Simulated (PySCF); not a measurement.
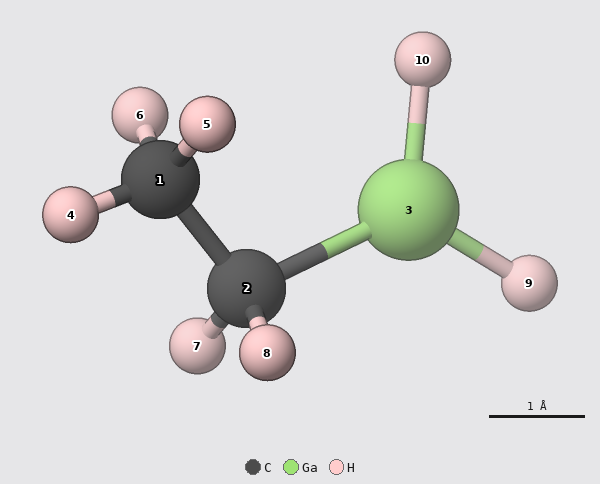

Figure 1. The structure (ball-and-stick view, seen at a tilt; atoms are numbered from 1 in the order of the input). Sticks mark near contacts.

# Run report: C$_{2}$H$_{7}$Ga, excited-state calculation

- system: C$_{2}$H$_{7}$Ga, SMILES C[CH2][GaH2]
- method: TDDFT WP04/pcSseg-0, vertical, gas phase, core orbitals frozen in the response (PySCF 2.14.0)

The geometry comes from this level: GFN2-xTB. It belongs to a series of runs on one base structure; here: WP04/pcSseg-0; 1 states; damp 0.3; aux def2-qzvpp-jkfit.

The input
```
{"job": {"kind": "uv", "xc": "WP04", "basis": "pcSseg-0", "nstates": 1, "ntriplets": 5, "tda": false, "scf": {"damp": 0.3, "aux": "def2-qzvpp-jkfit"}}, "charge": 0, "multiplicity": 1}
C     -1.107385     0.392817     0.513656
C     -0.353602    -0.473440    -0.503630
Ga     1.642231    -0.123661    -0.256442
H     -2.187066     0.274168     0.422343
H     -0.817478     0.124694     1.532310
H     -0.864320     1.448406     0.368728
H     -0.677371    -0.227238    -1.522276
H     -0.594640    -1.532790    -0.353503
H      2.839039    -0.822911    -1.034876
H      2.129475     0.944608     0.811162
```

The first line tells a small driver script what to run in PySCF; the rest is the geometry in Å.

Hardware: 1 CPU thread, shared host.

Command:
```bash
OMP_NUM_THREADS=1 python <driver script> task.json out
```

Log
```
damping 0.30 in the first 6 cycles
final grid: 73312 points
cycle   1  E = -2015.6949060990  dE = -1.044e+00  |g| = 4.830e-01  |ddm| = 2.841e+00
cycle   2  E = -2015.7282824067  dE = -3.338e-02  |g| = 3.356e-01  |ddm| = 8.708e-01
cycle   3  E = -2015.7420067077  dE = -1.372e-02  |g| = 2.535e-01  |ddm| = 6.532e-01
cycle   4  E = -2015.7491598431  dE = -7.153e-03  |g| = 1.929e-01  |ddm| = 5.023e-01
cycle   5  E = -2015.7533518861  dE = -4.192e-03  |g| = 1.518e-01  |ddm| = 3.916e-01
cycle   6  E = -2015.7444270014  dE =  8.925e-03  |g| = 2.311e-01  |ddm| = 4.402e-01
cycle   7  E = -2015.7235562033  dE =  2.087e-02  |g| = 3.675e-01  |ddm| = 6.609e-01
cycle   8  E = -2015.7596540909  dE = -3.610e-02  |g| = 9.526e-03  |ddm| = 3.834e-01
cycle   9  E = -2015.7596741703  dE = -2.008e-05  |g| = 5.104e-03  |ddm| = 1.426e-02
cycle  10  E = -2015.7596806358  dE = -6.466e-06  |g| = 3.384e-04  |ddm| = 4.807e-03
cycle  11  E = -2015.7596806829  dE = -4.711e-08  |g| = 4.278e-05  |ddm| = 7.600e-04
cycle  12  E = -2015.7596806834  dE = -4.884e-10  |g| = 5.953e-06  |ddm| = 8.979e-05
converged SCF energy = -2015.7596806834

Static polarisability (au): isotropic 44.463, principal 29.498 46.798 57.093

Singlet excitations
state   eV       nm        f      main configurations
  1   5.0462    245.7   0.00001   H->L 1.00

Triplet excitations (Tamm-Dancoff, eV): 4.7785 5.2103 6.5625 7.0391 7.2502
```

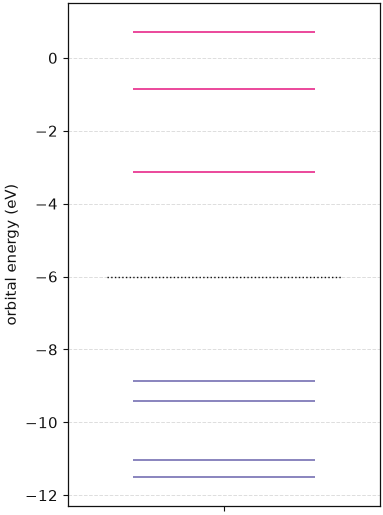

Figure 2. Orbital energies near the frontier; the dotted line parts filled from empty levels, and levels within 0.02 eV of each other stand side by side. Highest filled −8.87 eV, lowest empty −3.13 eV, 5.74 eV apart.

Summary

```tsv
quantity	value
outcome	converged
total energy	−2015.759681 hartree
HOMO	−8.87 eV
LUMO	−3.13 eV
dipole moment	0.86 D
mean polarisability	44.46 a.u.
lowest singlet excitation	5.05 eV
wall time	3 s
peak memory	0.34 GiB
```

Notes

Settings chosen away from the usual ones: WP04/pcSseg-0; 1 states; damp 0.3; aux def2-qzvpp-jkfit. Spin–orbit coupling is left out, which matters for the heavy atoms.

Hardware used: one thread of Arm Neoverse V2. The machine was shared with other jobs.
